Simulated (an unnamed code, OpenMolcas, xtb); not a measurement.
Redistribution: CH3Br + C3H8S → CH4S + C3H7Br

Species: CH3Br (bromomethane) `CBr`, singlet; C3H8S (1-propanethiol) `CCCS`, singlet; CH4S (methanethiol) `CS`, singlet; C3H7Br (1-bromopropane) `CCCBr`, singlet. The partners trade Br for SH; both sit on C, so the bond types are kept.

Shapes, held fixed at every level: PBE0-D4/def2-TZVP. Flexible molecules stand in one conformer, not always the lowest. Programs: unnamed code, OpenMolcas 26.06, xtb 6.7.1. Electronic energies: no zero-point or thermal term.

```csv
level,kind,ΔE (kJ/mol),less CCSD(T)/def2-TZVPP
GFN0-xTB,semi-empirical,+7.2,+11.4
PBE-D4/def2-TZVPP,GGA,-3.9,+0.3
r2SCAN-D4/def2-TZVPP,meta-GGA,-4.8,-0.6
B3LYP/6-31G* (spherical functions),global hybrid,-5.7,-1.5
PBE0-D4/def2-TZVPP,global hybrid,-4.0,+0.2
wB97M-V/def2-TZVPP,range-separated hybrid,-4.2,0.0
MP2/def2-TZVPP,perturbation theory,-4.7,-0.5
CCSD(T)/def2-TZVPP,coupled cluster or CI,-4.2,0.0
```

The highest level, CCSD(T)/def2-TZVPP, gives ΔE = -4.2 kJ/mol; the levels span -5.7 to +7.2. They disagree on the sign: 1 of 8 are positive. The column of differences is taken from that level and isn't an error. No measured value is set beside it here. Relativity is left out for Br unless named. Correlated rows may include outer-core shells of Br, which these sets cover unevenly.

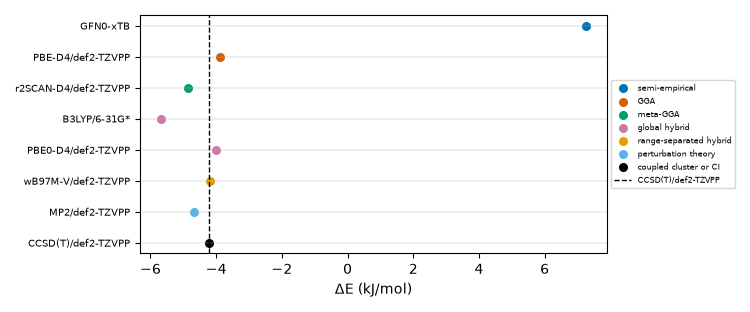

The values of the table, level by level.

Run times: 50 timed runs behind this, on 1 to 4 threads of various AMD EPYC, Arm Neoverse and Intel Xeon processors (where recorded). Of these: CCSD(T)/def2-TZVPP single point in the unnamed code (4 runs, 5 to 12 atoms), 1.4 s to 3.1 min each on 2 to 4 threads. Some hosts were shared with other jobs. The unnamed code was a development build.
